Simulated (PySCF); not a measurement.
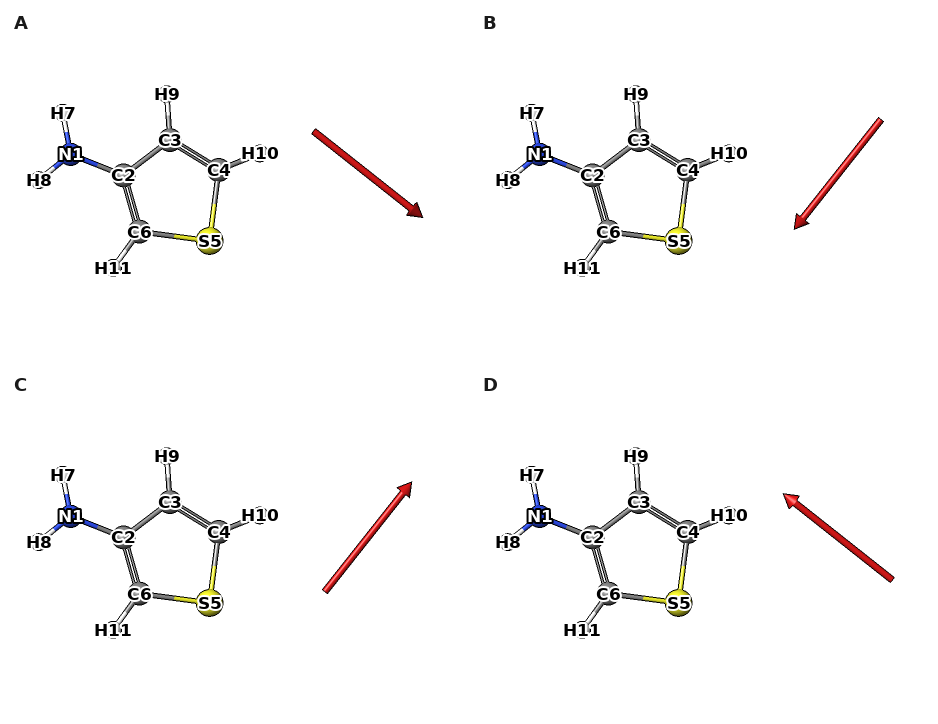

The same molecule four times, each with an arrow. The computed structure is the end point of a PBE0-D3(BJ)/def2-SVP optimisation. No frequency run is at hand to confirm it as a minimum. Method: ωB97X-D/pcSseg-2, gas phase (PySCF 2.14.0).

Which arrow points along the dipole moment, from the negative to the positive end?

D. The dipole moment is 2.16 D; it points from the side of S5 to the side of H7 (the outermost atoms at the two ends).

Timing: the wB97X-D/pcSseg-2 NMR shielding run behind this (11 atoms in its input) took 50 s of wall time on one thread (processor not recorded).
